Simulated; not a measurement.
# SiC/AlN/ZrB2: a contact from a semiconductor to a metal, part 3 of 5

Wanted: barrier heights, local density of states and T(E) for SiC/AlN/ZrB2. The semiconductor is SiC zinc blende(111), undoped, with its far face capped by hydrogen, and the metal is ZrB2 AlB2(0001), with AlN wurtzite(0001) between them (whole bilayers). After relaxation the nearest pair at the metal is Zr–Al at 3.10 Å, at a slant. The common net has a side of 3.097 Å, which strains the semiconductor by +0.0 %, the layer between by -1.1 % and the metal by -2.6 %, against typed lattice constants near PBE's. The first steps treat the bulk crystals alone.

PBE DFT, plane waves, PAW files (the session's first sound run).

So far. Step 4 (Relaxation): The largest force component on a free atom ends at 0.0046 eV/Å. At one or more of this run's solves the program warned of density in the dipole ramp over its bound, where dipole, forces and levels can be off.

### Step 5. T(E) from the semiconductor into the metal, atomic planes in the barrier 4, gap between the electrodes 7.59 Å

This step: PBE DFT, plane waves, PAW files; ballistic transmission by layer matching between semi-infinite leads.

System of this step: SiC/AlN/ZrB2. The cell holds 37 atoms: 7 C, 7 Si, 2 N, 2 Al, 6 Zr, 12 B and 1 H. Its edges and angles: a = 3.097 Å, b = 3.097 Å, c = 58.161 Å, α = 90.0°, β = 90.0°, γ = 120.0°. Regions: left electrode, 14 atoms (7 C and 7 Si); barrier, 4 atoms (2 N and 2 Al); right electrode, 18 atoms (6 Zr and 12 B). Vacuum lies along c.

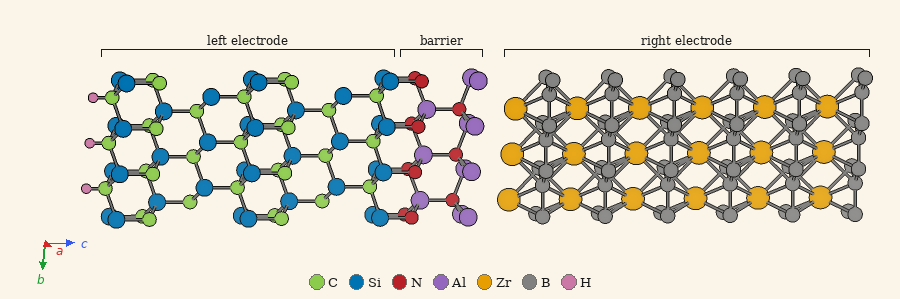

The cell of this step (carbon green, silicon blue, nitrogen red, aluminium purple, zirconium orange, boron grey, hydrogen pink). Bonds to atoms that aren't drawn are left out. 1×3×1 cells are drawn. Some periodic images of atoms are drawn too.

The semiconductor is one lead and the metal the other. The lead's open channels mark its band edges against the Fermi level.

File input.yaml:

```yaml
crystal:
  lattice:
    - [3.097, 0.0, 0.0]
    - [-1.5485, 2.6820806755, 0.0]
    - [0.0, 0.0, 58.1614499284]
  atoms:
    - { symbol: C, position: [0.66666667, 0.33333333, 0.1392675047] }
    - { symbol: Si, position: [0.0, 0.0, 0.1501356886] }
    - { symbol: C, position: [0.0, 0.0, 0.1827442824] }
    - { symbol: Si, position: [0.33333333, 0.66666667, 0.1936124663] }
    - { symbol: C, position: [0.33333333, 0.66666667, 0.2262210601] }
    - { symbol: Si, position: [0.66666667, 0.33333333, 0.2370892441] }
    - { symbol: C, position: [0.66666667, 0.33333333, 0.2696978379] }
    - { symbol: Si, position: [0.0, 0.0, 0.2805660218] }
    - { symbol: C, position: [0.0, 0.0, 0.3131746156] }
    - { symbol: Si, position: [0.33333333, 0.66666667, 0.3240427995] }
    - { symbol: C, position: [0.33333333, 0.66666667, 0.3566513933] }
    - { symbol: Si, position: [0.66666667, 0.33333333, 0.3675195772] }
    - { symbol: C, position: [0.66666667, 0.33333333, 0.4004045962] }
    - { symbol: Si, position: [0.0, 0.0, 0.4104687091] }
    - { symbol: "N", position: [0.0, 0.0, 0.4416363252] }
    - { symbol: Al, position: [0.33333333, 0.66666667, 0.4532834535] }
    - { symbol: "N", position: [0.33333333, 0.66666667, 0.4853664364] }
    - { symbol: Al, position: [0.0, 0.0, 0.497487211] }
    - { symbol: Zr, position: [0.33333333, 0.66666667, 0.5410124487] }
    - { symbol: B, position: [0.66666667, 0.33333333, 0.5709465643] }
    - { symbol: B, position: [0.0, 0.0, 0.5710064193] }
    - { symbol: Zr, position: [0.33333333, 0.66666667, 0.6019291462] }
    - { symbol: B, position: [0.66666667, 0.33333333, 0.632786504] }
    - { symbol: B, position: [0.0, 0.0, 0.632786504] }
    - { symbol: Zr, position: [0.33333333, 0.66666667, 0.6636438618] }
    - { symbol: B, position: [0.66666667, 0.33333333, 0.6945012196] }
    - { symbol: B, position: [0.0, 0.0, 0.6945012196] }
    - { symbol: Zr, position: [0.33333333, 0.66666667, 0.7253585774] }
    - { symbol: B, position: [0.66666667, 0.33333333, 0.7562159352] }
    - { symbol: B, position: [0.0, 0.0, 0.7562159352] }
    - { symbol: Zr, position: [0.33333333, 0.66666667, 0.787073293] }
    - { symbol: B, position: [0.66666667, 0.33333333, 0.8179306507] }
    - { symbol: B, position: [0.0, 0.0, 0.8179306507] }
    - { symbol: Zr, position: [0.33333333, 0.66666667, 0.8487880085] }
    - { symbol: B, position: [0.66666667, 0.33333333, 0.8796453663] }
    - { symbol: B, position: [0.0, 0.0, 0.8796453663] }
    - { symbol: H, position: [0.66666667, 0.33333333, 0.1203546337] }
kpoints:
  mp_grid: { grid: [12, 12, 1] }
scf:
  occupations: { method: fermi_dirac, width: 0.1 }
  max_iter: 150
hamiltonian:
  xc: pbe
efield:
  axis: 3
  dipole_correction: true
output:
  transmission:
    kmesh: [18, 18]
    e_range: [-2.5, 2.5]
    de: 0.05
    leads: [[5, 7], [27, 30]]
  dos: { projected: true, e_range: [-6, 5], de: 0.05 }
  write_potential: true
  write_density: true
  volumetric_format: npy
  elf: true
```

Command:

```bash
> dft run input.yaml --threads 4 --pin off --max-ram 10240MiB --backend cpu --events-out ev --progress --plain --runs-dir out
```

Numbers of over 12 decimals in the logs are rounded to 6 here.

What it wrote:

```text
[...]
Crystal: 37 atoms, lattice volume = 483.112 Å³
Basis set: ecut = 420 eV, 9375 PW (Γ)
Bands: 128, of which v1, the nominal top of the filled ones, is band 91 counted from 1 (90 counted from 0)
Symmetry: 6 space group operations
[...]
k-points: 19 of 144 (time reversal used)
[...]
SCF iter   1: F=—  HF=-35063.836582 eV  |F-HF|=—  |Δ(HF+E_count)|=         —  Δρ=1.20e-2  dr2=1.65e2  ethr=1.77e-3  p=-0.075 e·Å  D=-2.82e-2 V/Å  ΔV_dip=1.64 eV  dr2_dipole=2.50e2  V_vac-E_F(+/−)=5.82/4.15 eV  ⟨swp⟩=8.9  Hψ=13132  notcnv=0  defer=244
[...]
SCF iter  15: F=-35062.833380 eV  HF=-35062.833380 eV  |F-HF|=5.22e-8  |Δ(HF+E_count)|=   2.37e-8  Δρ=1.84e-6  dr2=8.05e-8  ethr=5.52e-11  p=-0.158 e·Å  D=-5.91e-2 V/Å  ΔV_dip=3.44 eV  dr2_dipole=4.67e-10  V_vac-E_F(+/−)=6.17/2.73 eV  ⟨swp⟩=5.0  Hψ=4867  notcnv=0
[...]
SCF 1 converged in 15 iterations: F = -35062.833380 eV  dr2 = 8.05e-8
[...]
transmission: 178 of 1776 steps passed
transmission: 358 of 1776 steps passed
[...]
transmission: 1776 of 1776 steps passed
WARN: The output density's exchange-correlation potential varies sharply where the density is thin. Do not read a vacuum level from v_tot or v_xc, or from such a field of the output density. On a cell that repeats whose density bears no net charge and no dipole along the vacuum's axis use v_es (v_loc + v_h of the components); under efield.dipole_correction with no amplitude use v_es + v_field, which holds any externa [...]
SCF converged after 15 iterations
Free energy (F): -35062.833380 eV
[...]
Internal energy: -35062.695750 eV  (E = F + TS)
E sigma→0 (E₀):  -35062.764565 eV
Entropy (-TS):   -0.137630 eV (-3.720 meV/atom)
Fermi energy:    9.121742 eV
Dipole field:    D = -0.059116 V/Å  (p = -0.157830 e·Å, saw-weighted, corrected)
Work function:   Φ+ = 6.1710 eV (in doubt: plateau slope 1.4e-2 eV/Å)   Φ− = 2.7342 eV
[...]
--- Band table (eV; the first three rows and the last of 19) ---
  k-point 0: bands = [... 87 lower, 9.3652, 9.5155, 10.1204, 10.1204, 10.1308, 10.3205, 10.3205, 10.4589, ... 33 higher]
  k-point 1: bands = [... 87 lower, 9.0613, 9.3487, 9.7208, 9.9329, 10.2399, 10.3505, 10.4456, 10.5558, ... 33 higher]
  k-point 2: bands = [... 87 lower, 8.6220, 8.6510, 8.9270, 9.4310, 10.1470, 10.5543, 10.6319, 10.8599, ... 33 higher]
  k-point 18: bands = [... 87 lower, 6.8089, 8.1174, 8.8202, 9.4105, 9.4105, 11.0687, 11.0732, 11.1463, ... 33 higher]
--- Transmission ---
  basis      : 73 plane waves across, 48 finite elements along
  points     : 37, standing for a mesh of 18 x 18
  energies   : 101 from -2.500000 to 2.500000 eV about the Fermi level, 0.050000 eV apart; the leads are filled to 0.000000 eV, and channels, transmission and decay are at 0.000000 eV
  crystal 0  : C1Si1, at the sites [5, 7], period 2.5287 Å, over 15.17 Å; its Hamiltonian steps by up to 124.8 meV: too much for a lead, lay more layers or, if its atoms are ordered, name the step of that order
    offset         : up to 0.0000 Å between an atom of the period and one for which it stands
    channels       : 2.777778e-2 a spin
    conductance    : none, the energies end too early or step too widely for 300 K: set another output.transmission.e_range or a lower de, or, where they end at an eighth of basis.ecutwfc, a higher one
    slowest decay  : 0.0642 /Å at (0.4444, 0.0556)
  crystal 1  : Zr1B2, at the sites [27, 30], period 3.5894 Å, over 20.34 Å; its Hamiltonian steps by up to 136.2 meV: too much for a lead, lay more layers or, if its atoms are ordered, name the step of that order
[...]
channels       : 2.067901e-1 a spin
[...]
slowest decay  : 0.0153 /Å at (0.2222, 0.2222)
  junction   : crystal 0 to crystal 1, 16.95 to 40.59 Å
    transmission   : 0.000000e0 a spin
[...]
```

Run time: 2.5 min. Hardware: 4 threads of Arm Neoverse V2, shared host; peak memory 2.4 GiB; 9.9 min of CPU time.

This step gave:

```yaml
free_energy: -35062.8334 eV
fermi_energy: 9.122 eV
level_to_which_the_leads_are_filled: 0 eV from the Fermi level
transmission_at_the_fermi_level_a_spin_zone_mean: 0
channels_of_the_lower_lead: 0.02778
channels_of_the_upper_lead: 0.2068
potential_step_in_the_lower_lead: 124.8 meV
potential_step_in_the_upper_lead: 136.2 meV
```

One spin. Transmission, zone mean against energy, zero at the Fermi level:

```csv
energy (eV),"transmission, zone mean"
-2.5000,8.0e-4
-2.2500,0.00407
-2.0000,0.00323
-1.7500,0.00251
-1.5000,0
-1.2500,0
-1.0000,0
-0.7500,0
-0.5000,0
-0.2500,0
0.0000,0
0.2500,0
0.5000,4.4e-5
0.7500,1.4e-4
1.0000,4.0e-4
1.2500,0.00144
1.5000,0.0422
1.6000,0.0780
1.7500,0.0426
2.0000,0.0469
2.2500,0.0561
2.4000,0.104
2.5000,0.100
```

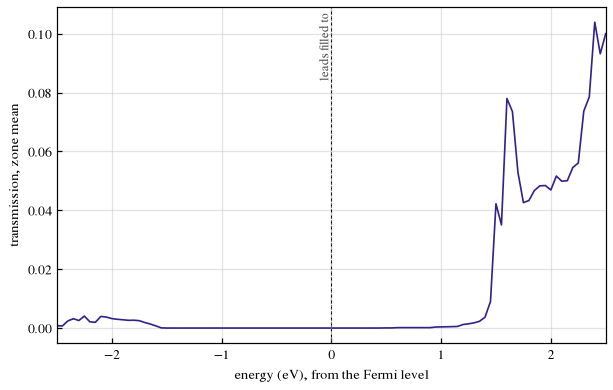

Transmission, zone mean against energy.

One spin. The open channels, zone mean by energy, zero at the Fermi level:

```csv
energy (eV),lower lead,upper lead
-2.5000,0.972,0.540
-2.2500,0.620,0.963
-2.0000,0.435,0.963
-1.7500,0.194,0.796
-1.5000,0,0.731
-1.2500,0,0.676
-1.0000,0,0.472
-0.7500,0,0.546
-0.5000,0,0.299
-0.2500,0,0.299
0.0000,0.0278,0.207
0.2500,0.0648,0.410
0.5000,0.139,0.559
0.7500,0.176,0.725
1.0000,0.306,0.849
1.2500,0.343,1.07
1.5000,0.472,1.36
1.7500,0.528,1.52
2.0000,0.602,1.60
2.2500,0.75,1.62
2.5000,0.898,1.66
```

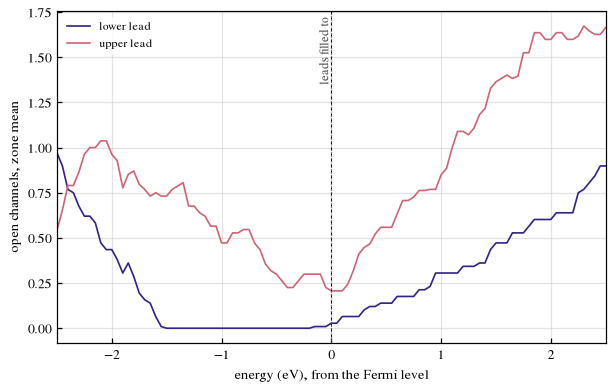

Open channels, zone mean, plotted against energy.

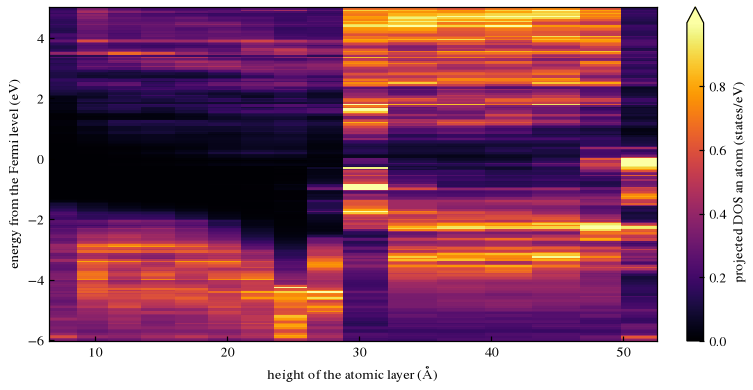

Projected DOS an atom over height of the atomic layer and energy from the Fermi level. Layers: H C Si C Si C Si C Si C Si C Si C Si N Al N Al Zr B2 Zr B2 Zr B2 Zr B2 Zr B2 Zr B2; projections on atoms miss part of the total, and the computed bands can run out at the top of the range; a column is the mean of 2 neighbouring layers, the last of those left over.

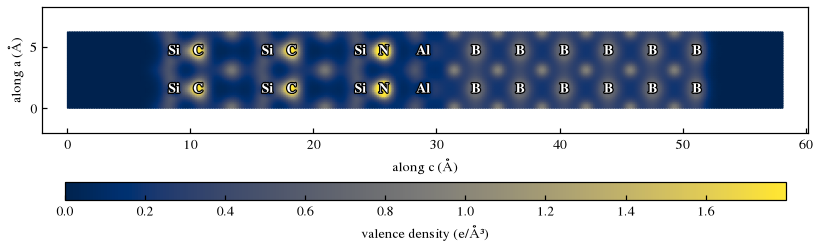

Valence density in the ca plane at fractional y = 0.000, with atoms of Si and C and N and Al and B within 0.2 Å of it. It is the smooth field of the valence electrons, not physical close to the nuclei. The map starts off the cell's origin, so that atoms lie inside it.

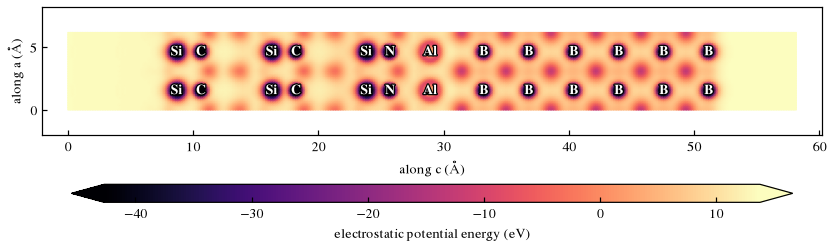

Electrostatic potential energy in the ca plane at fractional y = 0.000, with atoms of Si and C and N and Al and B within 0.2 Å of it. With pseudopotentials it is smooth inside the atoms' cores, unlike the true potential. The map starts off the cell's origin, so that atoms lie inside it.

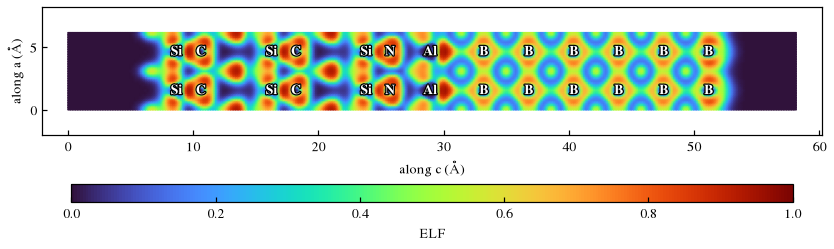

ELF in the ca plane at fractional y = 0.000, with atoms of Si and C and N and Al and B within 0.2 Å of it. It is the smooth field of the valence electrons, not physical close to the nuclei. The map starts off the cell's origin, so that atoms lie inside it.

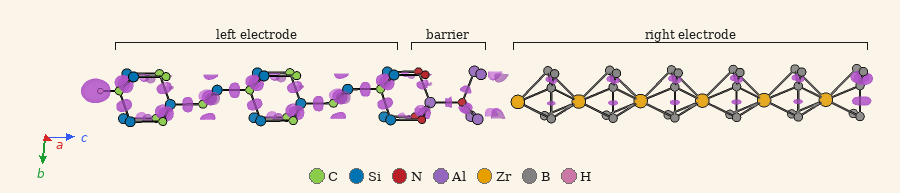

Surface of ELF = 0.85. Bonds to atoms that aren't drawn are left out.

The semiconductor's channels close between -1.55 and -0.15 eV. In the worse lead the potential repeats within 136 meV, which the program flags as too much for a lead, so the metal lead, which has this step, is on the short side. At one or more of this run's solves the program warned of density in the dipole ramp over its bound, where dipole, forces and levels can be off.

(Part 3 of 5 ends here.)

[Logs are printed without paths, hosts, clocks, repeated set-up lines and the standing remarks that a program may print on its own settings, such as how far it seeks lower states.]

[Hosts, paths, dates, database ids (printed as entryN), source tags and the programs' standing remarks are cut or masked in the printed files.]
